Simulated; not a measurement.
# SiNH3F− (SMILES N[SiH-]F) at 5 levels

Aim: a comparison of 5 runs (B2PLYP/STO-3G, UPBE0/STO-3G, UMP2/STO-3G, CCSD(T)/STO-3G, UCCSD(T)/STO-3G) of SiNH3F−. 

Program for the calculation: unnamed code.

2 further runs of the same task are left out: 2 that didn't finish.

### 1 Starting point

SiNH3F−: 6 atoms, total charge -1, spin state singlet. SMILES: `N[SiH-]F`. The H4–N1 distance was set to 1.268 Å, away from the relaxed value.

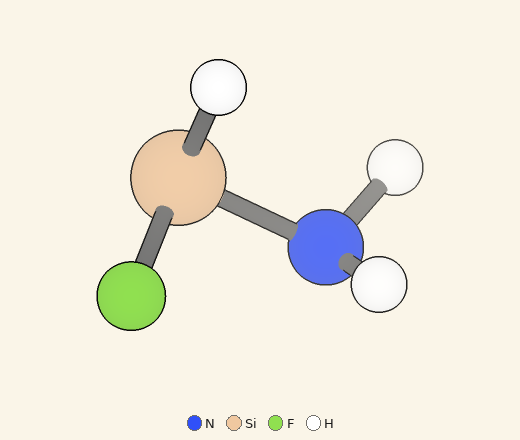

The structure, seen from a chosen angle (nitrogen blue, silicon light orange, fluorine green, hydrogen white).

### 2 A single-point energy at B2PLYP/STO-3G (run 1)

Input file job.yaml:

```yaml
crystal:
  periodic: [false, false, false]
  atoms:
    - {symbol: N, position_ang: [-0.527466, -0.109816, -0.702064]}
    - {symbol: Si, position_ang: [0.160404, -0.746566, 0.818326]}
    - {symbol: F, position_ang: [1.522574, -1.536706, 0.129666]}
    - {symbol: H, position_ang: [-1.421390, 0.759670, -0.473570]}
    - {symbol: H, position_ang: [0.146734, 0.313594, -1.342074]}
    - {symbol: H, position_ang: [1.013174, 0.450244, 1.341196]}
basis:
  gaussian:
    orbitals: STO-3G
total_charge: -1
hamiltonian:
  xc: {name: B2PLYP}
correlation:
  frozen_orbitals: {F: 1, H: 0, "N": 1, Si: 5}
accuracy: high
```

The run is started by

```
$ dft run job.yaml --threads 1 --pin off --max-ram 2610MiB --events-out events.jsonl --progress --plain --runs-dir runs
```

Standard output:

```text
Warning: RAYON_NUM_THREADS=1 ignored (pool sized by the plan → 1); use --threads N
Functional definition: B2PLYP
  name "B2PLYP"
  parameter a = 0.53
  parameter c = 0.27
  exchange = (1 - a)*b88_x + a*exact_x
  correlation = (1 - c)*lyp_c + c*(mp2_os + mp2_ss)
408 factors; integrals over basis functions are off by at most 4.1e-8 eV
mean field evaluation 1: about -11966.0845 eV, gradient 9.2e0 eV
mean field evaluation 2: about -11966.1092 eV, gradient 9.2e0 eV
mean field evaluation 4: about -11966.5648 eV, gradient 6.3e-1 eV
mean field evaluation 8: about -11966.5665 eV, gradient 1.7e-2 eV
mean field evaluation 16: about -11966.5666 eV, gradient 9.3e-8 eV
mean field -11966.56655020 eV, -439.7632094899 hartree, gradient 9.2e-8 eV, S^2 0.000000; 0 other end points of the search recorded, 0 dependent functions left out
7 core orbitals not correlated: weight in the atoms' cores, before any rotation towards them, 1.000 or more for the frozen orbitals, at most 0.000 for the correlated occupied ones
reference -11966.56656749 eV, -439.7632101249 hartree; 10, 10 occupied and 5, 5 virtual orbitals, 408 factors
second order -3.47347875 eV of doubles, -0.00000000 eV of singles
Total energy: -11967.50440675 eV, -439.7976750821 hartree
```

It took 1.9 s on 1 thread of Arm Neoverse V1, shared host; peak memory 0.1 GiB.

### 3 The energy at UPBE0/STO-3G (run 2)

job.yaml, as its differences from that of step 2:

```diff
@@ -3,3 +3,3 @@
   atoms:
-    - {symbol: N, position_ang: [-0.527466, -0.109816, -0.702064]}
+    - {symbol: "N", position_ang: [-0.527466, -0.109816, -0.702064]}
     - {symbol: Si, position_ang: [0.160404, -0.746566, 0.818326]}
@@ -13,6 +13,7 @@
 total_charge: -1
+magnetization:
+  spin_polarized: true
+  initial_magnetization: 0
 hamiltonian:
-  xc: {name: B2PLYP}
-correlation:
-  frozen_orbitals: {F: 1, H: 0, "N": 1, Si: 5}
+  xc: pbe0
 accuracy: high
```

The run is started by

```
$ dft run job.yaml --threads 1 --pin off --max-ram 2610MiB --events-out events.jsonl --progress --plain --runs-dir runs
```

Standard output:

```text
Warning: RAYON_NUM_THREADS=1 ignored (pool sized by the plan → 1); use --threads N
Functional definition: PBE0
  name "PBE0"
  parameter a = 0.25
  parameter kappa = 0.804
  parameter beta = 0.06672455060314922
  exchange = (1 - a)*pbe_x(kappa = kappa, mu = beta*pi^2/3) + a*exact_x
  correlation = pbe_c(beta = beta)
408 factors; integrals over basis functions are off by at most 4.1e-8 eV
mean field evaluation 1: about -11969.5765 eV, gradient 7.2e0 eV
mean field evaluation 2: about -11969.9592 eV, gradient 3.5e0 eV
mean field evaluation 4: about -11970.0787 eV, gradient 2.1e-1 eV
mean field evaluation 8: about -11970.0625 eV, gradient 2.8e-3 eV
mean field evaluation 16: about -11970.0625 eV, gradient 2.6e-8 eV
mean field -11970.06248943 eV, -439.8916828866 hartree, gradient 2.6e-8 eV, S^2 0.000000; 0 other end points of the search recorded, 0 dependent functions left out
reference -11970.06249079 eV, -439.8916829368 hartree; 17, 17 occupied and 5, 5 virtual orbitals, 408 factors
Total energy: -11970.06249079 eV, -439.8916829368 hartree
```

It took 2.5 s on 1 thread of Arm Neoverse V1, shared host; peak memory 0.14 GiB.

Runs 3 to 4 aren't shown in full; the table further down has their settings and results.

### 4 A single-point energy at UCCSD(T)/STO-3G (run 5)

Input file molecule.yaml:

```yaml
crystal:
  periodic: [false, false, false]
  atoms:
    - {symbol: "N", position_ang: [-0.527466, -0.109816, -0.702064]}
    - {symbol: Si, position_ang: [0.160404, -0.746566, 0.818326]}
    - {symbol: F, position_ang: [1.522574, -1.536706, 0.129666]}
    - {symbol: H, position_ang: [-1.421390, 0.759670, -0.473570]}
    - {symbol: H, position_ang: [0.146734, 0.313594, -1.342074]}
    - {symbol: H, position_ang: [1.013174, 0.450244, 1.341196]}
basis:
  gaussian:
    orbitals: STO-3G
total_charge: -1
magnetization:
  spin_polarized: true
correlation:
  method: ccsd_t
  frozen_orbitals: {F: 1, H: 0, "N": 1, Si: 5}
accuracy: high
scf:
  omitted_lower_state_checks: [cluster_reference, increment]
```

The run is started by

```
$ dft run molecule.yaml --threads 1 --pin off --max-ram 2610MiB --events-out events.jsonl --progress --plain --runs-dir runs
```

Standard output, cut to the lines that bear on the results:

```text
Warning: RAYON_NUM_THREADS=1 ignored (pool sized by the plan → 1); use --threads N
Functional definition: HF
  name "HF"
[...]
408 factors; integrals over basis functions are off by at most 4.1e-8 eV
[...]
mean field -11943.15152524 eV, -438.9027231939 hartree, gradient 2.0e-8 eV, S^2 0.000000; 0 other end points of the search recorded, 0 dependent functions left out
7 core orbitals not correlated: weight in the atoms' cores, before any rotation towards them, 1.000 or more for the frozen orbitals, at most 0.000 for the correlated occupied ones
reference -11943.15152524 eV, -438.9027231939 hartree; 10, 10 occupied and 5, 5 virtual orbitals, 408 factors
second order -2.56129785 eV of doubles, -0.00000000 eV of singles
cycle   1  -3.10995760 eV  change   -5.5e-1 eV  update   7.0e-2
[...]
cycle  22  -3.44327646 eV  change    1.1e-9 eV  update   1.8e-9
perturbative correction -0.05301069 eV, -0.0019481068 hartree
Total energy: -11946.64781239 eV, -439.0312093765 hartree
Checks for a lower state left out: cluster_reference, increment
```

Run time: 0.38 s. Hardware: 1 thread of Arm Neoverse V1, shared host.

### 5 All runs side by side

```
run            level  frozen core orbitals  energy (Eh)  wall time
  1    B2PLYP/STO-3G                     7  -439.797675      1.9 s
  2     UPBE0/STO-3G                     –  -439.891683      2.5 s
  3      UMP2/STO-3G                     7  -438.996849     0.18 s
  4   CCSD(T)/STO-3G                     7  -439.031209     0.24 s
  5  UCCSD(T)/STO-3G                     7  -439.031209     0.38 s
```

### 6 Outcome

| quantity | value |
| --- | --- |
| run 5: total energy | -439.03121 Eh |
| run 5: correlation energy (7 core orbitals frozen) | -128.5 mEh |
| run 5: (T) correction | -1.95 mEh |
| run 5: T1 diagnostic | 0.010 |

Totals of different functionals can't be ranked against each other. In runs 1, 2, 3, 4, 5 the basis is minimal, so the values are rough. All runs together took 5.2 s, the longest 2.5 s.
